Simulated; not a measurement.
Geometry relaxation, with input and output: TaN3H8ClOF (part 1 of 2)

- system: TaN3H8ClOF
- method: RKS PBE/def2-SVP

The input holds or restrains some coordinates. It belongs to a series of runs on one base structure; here: pulled along the bonds that form and break, towards end A. Figures and captions count atoms from 1; the log counts them from 0 in places.

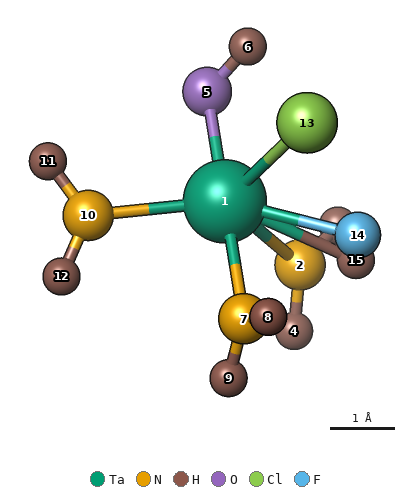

Figure 1. The starting structure (ball-and-stick view, seen at a tilt; atoms are numbered from 1 in the order of the input). Sticks mark near contacts. Bond lengths as drawn: Cl–Ta 2.47 Å, F–Ta 2.23 Å, H–N 1.06 Å, H–O 1.01 Å, H–Ta 2.36 Å, N–Ta 2.16 to 2.51 Å and O–Ta 2.02 Å.

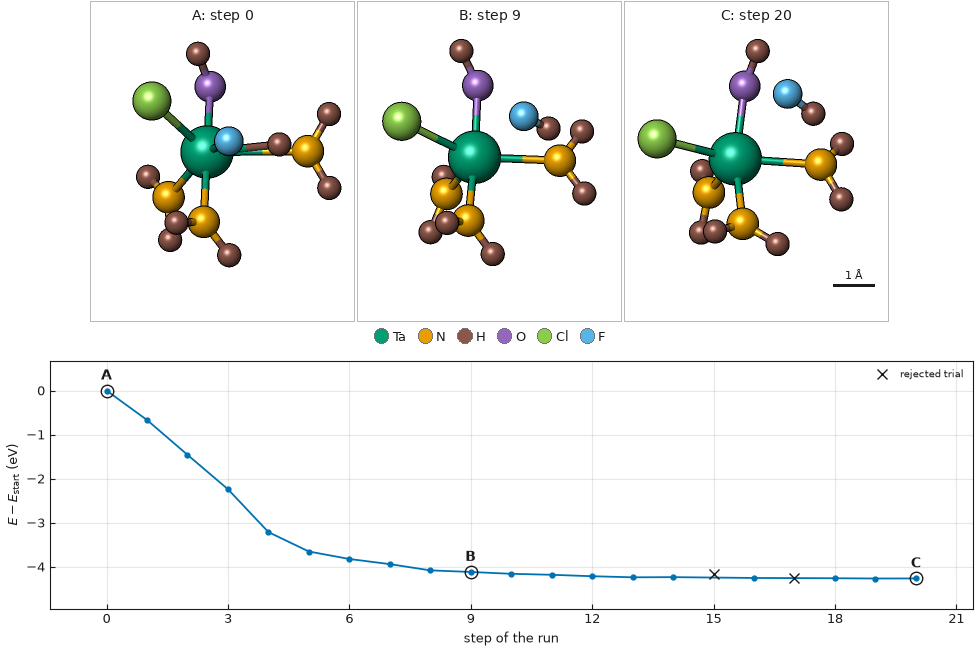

Figure 2. Frames of the restrained relaxation (ball-and-stick view, seen at a tilt) above the curves, on which the letters mark them (the first geometry is step 0 here and step 1 in the log).

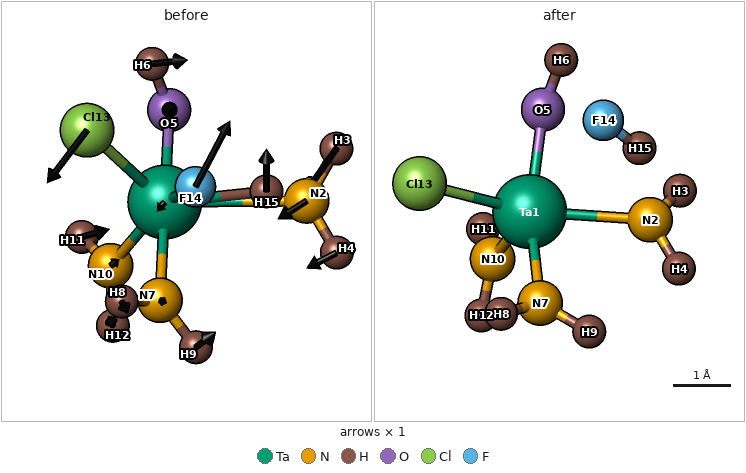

Figure 3. Before (left) and after (right) the restrained relaxation, at one scale (ball-and-stick view, seen at a tilt). The black arrows give the displacements, at true length. The energy falls by 4.265 eV in 20 geometry steps. The largest force component goes from 4.9 to 0.94 eV/Å. The line search rejected the trial steps at points 15, 17 (counted from 0) and went back. F14 moves most after the best rigid fit: 1.34 Å. Largest moves by element: F 1.34 Å, H 1.25 Å, Cl 1.22 Å, N 0.63 Å, O 0.59 Å, Ta 0.22 Å. Distances before and after: Ta1–F14 2.230 → 3.127 Å, Ta1–H15 2.364 → 2.911 Å, F14–H15 1.400 → 0.938 Å, Ta1–N2 2.510 → 2.129 Å. New bonds form: F14–H15 (1.40 → 0.94 Å). Bonds break: Ta1–F14 (2.23 → 3.13 Å). Among the angles that change: Ta1–O5–H6 109.5° → 142.1°, N2–Ta1–Cl13 120.0° → 145.1°, O5–Ta1–N7 180.0° → 158.9°. (Atoms are counted from 1 in the order of the input.)

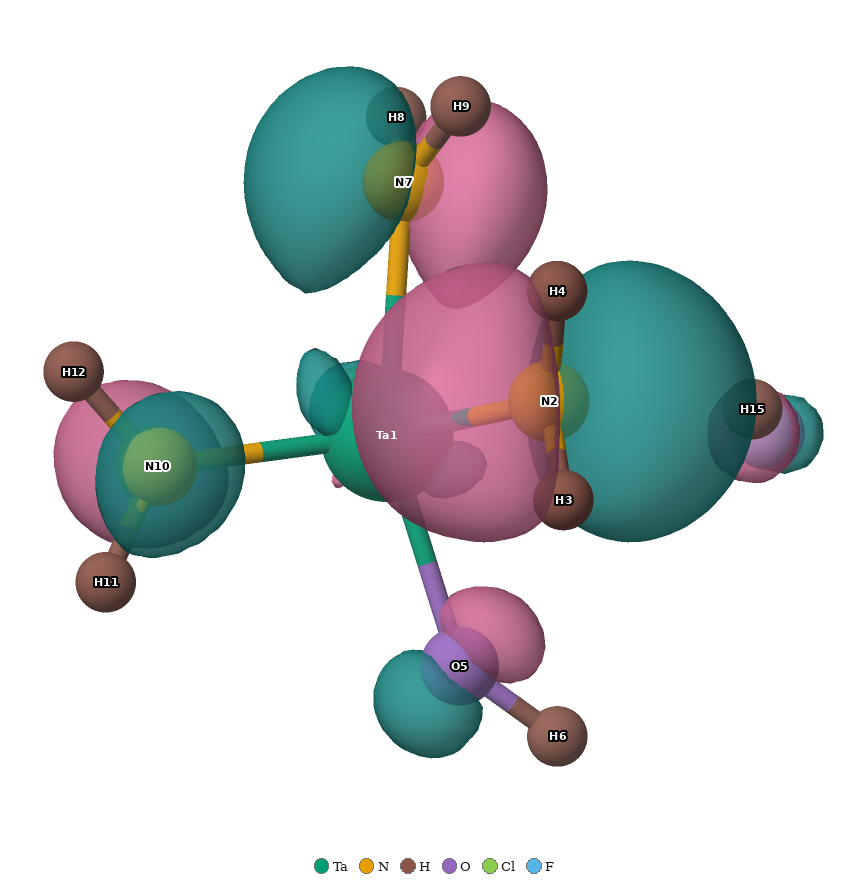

Figure 4. One frontier orbital at ±0.1 Å⁻³ᐟ² (teal and pink are the two phases), seen face on. The HOMO, at −5.61 eV. It lies mainly on N2 (50 %), N7 (15 %) and Ta1 (10 %).

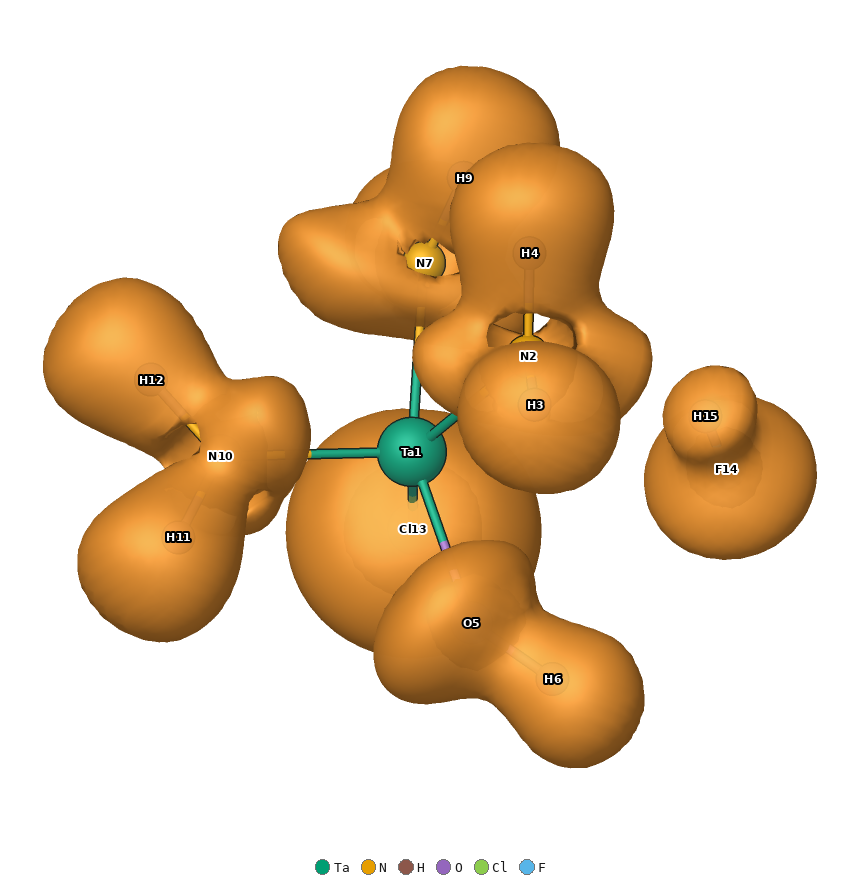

Figure 5. Isosurface of the electron localisation function at 0.75 (orange), seen at a tilt. Only the valence region is drawn (cores and ρ < 0.01 e/Å³ removed). Values along the shortest contacts: Ta1···F14 (3.13 Å): the ELF is only about 0 between them. Ta–O (1.92 Å): the ELF peaks at about 0.85 in the valence shell of O, 0.6 Å from its nucleus, and drops to about 0.25 between the two atoms.

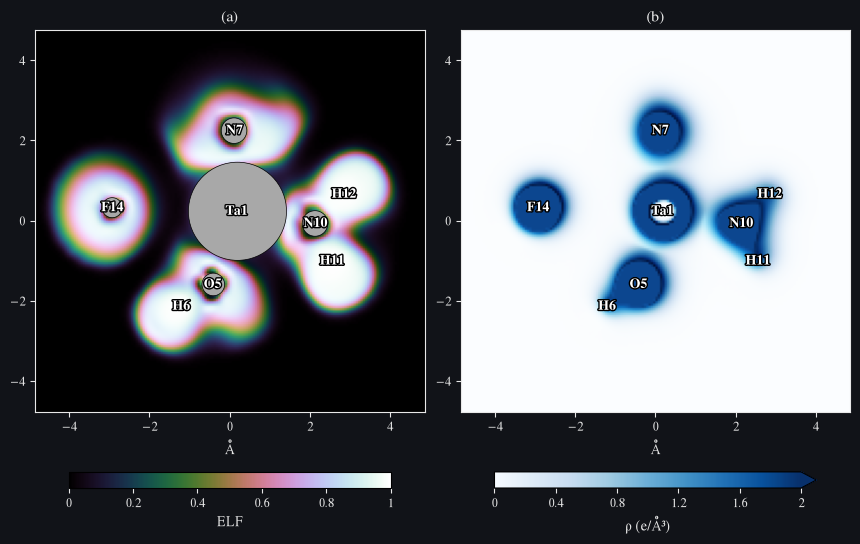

Figure 6. (a) electron localisation function; (b) electron density on the plane of atoms Ta1, O5 and H6. Grey discs, where drawn, cover atomic cores. The section cuts through Ta, O, H, N and F sites. Ta–N (1.96 Å): ρ at the midpoint is about 1 e/Å³; the ELF peaks at about 0.85 in the valence shell of N, 0.6 Å from its nucleus, and is about 0.30 at the midpoint. Ta–N (2.02 Å): ρ at the midpoint is about 0.87 e/Å³; the ELF peaks at about 0.90 in the valence shell of N, 0.6 Å from its nucleus, and is about 0.30 at the midpoint.

The input that produced these results follows, with the program's output.

**The input**
```yaml
crystal:
  periodic: [false, false, false]
  atoms:
    - { symbol: Ta, position_ang: [0.0, 0.0, 0.0] }
    - { symbol: "N", position_ang: [2.51, 0.0, 0.0] }
    - { symbol: H, position_ang: [3.04, -0.5118, 0.762] }
    - { symbol: H, position_ang: [3.04, 0.5118, -0.762] }
    - { symbol: O, position_ang: [0.0, 0.0, 2.02] }
    - { symbol: H, position_ang: [-0.2547, -0.9174, 2.3571] }
    - { symbol: "N", position_ang: [0.0, 0.0, -2.16] }
    - { symbol: H, position_ang: [-0.6116, -0.6845, -2.69] }
    - { symbol: H, position_ang: [0.6116, 0.6845, -2.69] }
    - { symbol: "N", position_ang: [-1.08, 1.8706, 0.0] }
    - { symbol: H, position_ang: [-1.6414, 2.1584, 0.8518] }
    - { symbol: H, position_ang: [-1.0486, 2.5007, -0.8518] }
    - { symbol: Cl, position_ang: [-1.235, -2.139, 0.0] }
    - { symbol: F, position_ang: [0.7032, -1.8418, -1.0422] }
    - { symbol: H, position_ang: [1.9054, -1.2178, -0.6891] }
basis:
  gaussian: { orbitals: def2-SVP }
hamiltonian:
  xc: pbe
relax:
  f_tol: 0.15
  max_steps: 25
  restrain:
    - { distance: [0, 13], at: 3.13, k: 30.0 }
    - { distance: [14, 1], at: 2.26, k: 30.0 }
    - { distance: [0, 1], at: 2.16, k: 30.0 }
    - { distance: [14, 13], at: 0.92, k: 30.0 }
output:
  orbitals: {}
```

Launched with:
```bash
dft run input.yaml --threads 4 --pin off --max-ram 5120MiB --backend cpu --events-out ev --progress --plain --runs-dir out
```

**Output**
```
The last accepted step is kept in [file] (removed where the run ends without a failure and the disk answers)
Engine: dft, x86_64-unknown-linux-gnu
Functional definition: PBE
  parameter kappa = 0.804
  parameter beta = 0.06672455060314922
  exchange = pbe_x(kappa = kappa, mu = beta*pi^2/3)
  correlation = pbe_c(beta = beta)
1770 factors; their error is unknown
mean field evaluation 1: about -23383.4676 eV, gradient 1.2e2 eV
mean field evaluation 2: about -23030.6409 eV, gradient 3.3e2 eV
mean field evaluation 4: about -23410.9883 eV, gradient 4.3e1 eV
mean field evaluation 8: about -23415.1316 eV, gradient 4.3e0 eV
mean field evaluation 16: about -23415.0738 eV, gradient 6.2e-2 eV
mean field -23415.07385528 eV, -860.4880928743 hartree, gradient 5.3e-5 eV, S^2 0.000000; 1 other end points of the search recorded, 0 dependent functions left out
the calculation of the forces begins
reference -23415.07392655 eV, -860.4880954935 hartree; 38, 38 occupied and 122, 122 virtual orbitals, 1770 factors
relax step   1: F+E_penalty+E_count = -23415.07385528 eV  Δ(F+E_penalty+E_count) = +0.000e0 eV  max|allowed force component| = 4.936e0 eV/Å  E_restraint = 25.55932473 eV  max|allowed force component, restraints' pulls added| = 2.581e1 eV/Å  Δτ_max = 0.0000 Å  (55 SCF iters, accepted)
  distance Ta 0 - F 13 = 2.2300 Å
  distance H 14 - N 1 = 1.5243 Å
  distance Ta 0 - N 1 = 2.5100 Å
  distance H 14 - F 13 = 1.3998 Å
these checks for a lower state are left out or cut short: starts, cluster_reference, orbital_swaps, neighbouring_geometries, increment
1770 factors; their error is unknown
mean field evaluation 32: about -23415.8315 eV, gradient 1.1e0 eV
mean field -23415.74216787 eV, -860.5126529092 hartree, gradient 2.2e-5 eV, S^2 0.000000; 0 other end points of the search recorded, 0 dependent functions left out
[... from here on the field's lines of each further geometry are left out, up to the last ...]
relax step   2: F+E_penalty+E_count = -23415.74216787 eV  Δ(F+E_penalty+E_count) = -6.683e-1 eV  max|allowed force component| = 4.635e0 eV/Å  E_restraint = 11.54059930 eV  max|allowed force component, restraints' pulls added| = 1.717e1 eV/Å  Δτ_max = 0.1948 Å  (45 SCF iters, accepted)
relax step   3: F+E_penalty+E_count = -23416.53273178 eV  Δ(F+E_penalty+E_count) = -7.906e-1 eV  max|allowed force component| = 2.662e0 eV/Å  E_restraint = 3.21894226 eV  max|allowed force component, restraints' pulls added| = 8.027e0 eV/Å  Δτ_max = 0.1948 Å  (47 SCF iters, accepted)
relax step   4: F+E_penalty+E_count = -23417.31377946 eV  Δ(F+E_penalty+E_count) = -7.810e-1 eV  max|allowed force component| = 2.709e0 eV/Å  E_restraint = 0.50844383 eV  max|allowed force component, restraints' pulls added| = 5.416e0 eV/Å  Δτ_max = 0.1947 Å  (39 SCF iters, accepted)
relax step   5: F+E_penalty+E_count = -23418.28752192 eV  Δ(F+E_penalty+E_count) = -9.737e-1 eV  max|allowed force component| = 1.016e0 eV/Å  E_restraint = 0.03148474 eV  max|allowed force component, restraints' pulls added| = 1.162e0 eV/Å  Δτ_max = 0.1947 Å  (38 SCF iters, accepted)
relax step   6: F+E_penalty+E_count = -23418.72778548 eV  Δ(F+E_penalty+E_count) = -4.403e-1 eV  max|allowed force component| = 1.059e0 eV/Å  E_restraint = 0.03890861 eV  max|allowed force component, restraints' pulls added| = 1.061e0 eV/Å  Δτ_max = 0.1906 Å  (38 SCF iters, accepted)
relax step   7: F+E_penalty+E_count = -23418.89760124 eV  Δ(F+E_penalty+E_count) = -1.698e-1 eV  max|allowed force component| = 1.014e0 eV/Å  E_restraint = 0.04195245 eV  max|allowed force component, restraints' pulls added| = 1.303e0 eV/Å  Δτ_max = 0.1956 Å  (39 SCF iters, accepted)
relax step   8: F+E_penalty+E_count = -23419.01438408 eV  Δ(F+E_penalty+E_count) = -1.168e-1 eV  max|allowed force component| = 1.038e0 eV/Å  E_restraint = 0.05342267 eV  max|allowed force component, restraints' pulls added| = 1.675e0 eV/Å  Δτ_max = 0.1952 Å  (40 SCF iters, accepted)
relax step   9: F+E_penalty+E_count = -23419.15586082 eV  Δ(F+E_penalty+E_count) = -1.415e-1 eV  max|allowed force component| = 9.364e-1 eV/Å  E_restraint = 0.03535630 eV  max|allowed force component, restraints' pulls added| = 6.645e-1 eV/Å  Δτ_max = 0.2000 Å  (38 SCF iters, accepted)
relax step  10: F+E_penalty+E_count = -23419.19215869 eV  Δ(F+E_penalty+E_count) = -3.630e-2 eV  max|allowed force component| = 1.125e0 eV/Å  E_restraint = 0.03410191 eV  max|allowed force component, restraints' pulls added| = 4.421e-1 eV/Å  Δτ_max = 0.0694 Å  (33 SCF iters, accepted)
relax step  11: F+E_penalty+E_count = -23419.23371393 eV  Δ(F+E_penalty+E_count) = -4.156e-2 eV  max|allowed force component| = 1.249e0 eV/Å  E_restraint = 0.04074047 eV  max|allowed force component, restraints' pulls added| = 1.245e0 eV/Å  Δτ_max = 0.1979 Å  (40 SCF iters, accepted)
relax step  12: F+E_penalty+E_count = -23419.25625013 eV  Δ(F+E_penalty+E_count) = -2.254e-2 eV  max|allowed force component| = 1.167e0 eV/Å  E_restraint = 0.03808038 eV  max|allowed force component, restraints' pulls added| = 1.249e0 eV/Å  Δτ_max = 0.1932 Å  (32 SCF iters, accepted)
relax step  13: F+E_penalty+E_count = -23419.28864612 eV  Δ(F+E_penalty+E_count) = -3.240e-2 eV  max|allowed force component| = 1.036e0 eV/Å  E_restraint = 0.02907619 eV  max|allowed force component, restraints' pulls added| = 4.169e-1 eV/Å  Δτ_max = 0.1984 Å  (39 SCF iters, accepted)
```

Run time: the PBE/def2-SVP relaxation behind this (15 atoms in its input) took 25 s of wall time on 4 threads of AMD EPYC 9R45 (Zen 5), with a peak memory of 0.27 GiB. The host was shared with other jobs. The program was a development build.
